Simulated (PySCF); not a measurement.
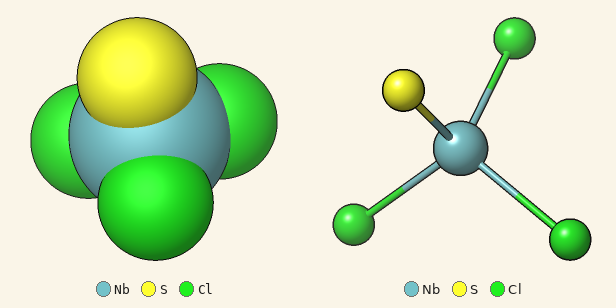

Both panels show the same species.

Charge 0, singlet. Computed geometry: PBE0/def2-SVP with core potentials optimisation.

Which formula does it have?

Answer. NbSCl3, 5 atoms: 1 niobium, 1 sulfur and 3 chlorine.

Which point group does it belong to?

Answer. C3v.

The search tried a few shapes and spins; others may lie lower.

Cost: the run behind this (5 atoms in its input) took 36 s of wall time on 4 threads (processor not recorded).
